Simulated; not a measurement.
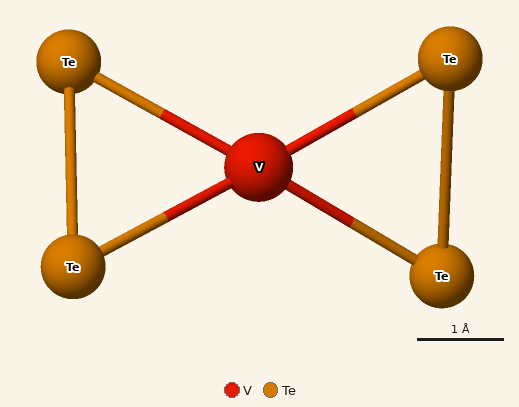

**Figure 1.** The input geometry (ball-and-stick view, seen on its broad side). Sticks mark near contacts. Bond lengths as drawn: Te–Te 2.75 Å and Te–V 2.60 to 2.61 Å.

Run report: VTe$_{4}$ (charge −1), single-point calculation

- system: VTe$_{4}$, charge −1, multiplicity 2
- method: UKS PBE0-DH/def2-SVP

The geometry comes from this level: PBE-D4/def2-SVP.

The input
```yaml
crystal:
  periodic: [false, false, false]
  atoms:
    - {symbol: V, position_ang: [0.023657, 0.005891, -0.008376]}
    - {symbol: Te, position_ang: [-0.208229, -1.483856, 2.111771]}
    - {symbol: Te, position_ang: [-0.902613, 2.437339, -0.097432]}
    - {symbol: Te, position_ang: [-0.784429, 0.842075, -2.340366]}
    - {symbol: Te, position_ang: [1.871625, -1.801448, 0.334402]}
basis:
  gaussian: {orbitals: def2-SVP}
total_charge: -1
magnetization: {spin_polarized: true, initial_magnetization: 1}
hamiltonian: {xc: {name: PBE0-DH}}
scf: {lower_state_search: off}
output: {forces: true}
```

Run on 4 threads of Arm Neoverse V2, 23 GiB of memory available, shared host.

Launched with:
```bash
dft run in.yaml --threads 4 --pin off --events-out ev --progress --plain --max-ram 4787MiB
```

Output
```
Error: a molecule whose nuclei and cores have a total charge of 119 cannot have a net charge of -1 together with 1 unpaired electrons
```

What the run reported

| quantity | value |
| --- | --- |
| outcome | refused by the program |

What went wrong

This input holds a deliberate fault: the charge and multiplicity don't fit the number of electrons. The program refused the input: “a molecule whose nuclei and cores have a total charge of 119 cannot have a net charge of -1 together with 1 unpaired electrons”

Run time: the run behind this (5 atoms in its input) lasted 0.05 s of wall time on 4 threads of Arm Neoverse V2. The machine was shared, and the program was a development build.
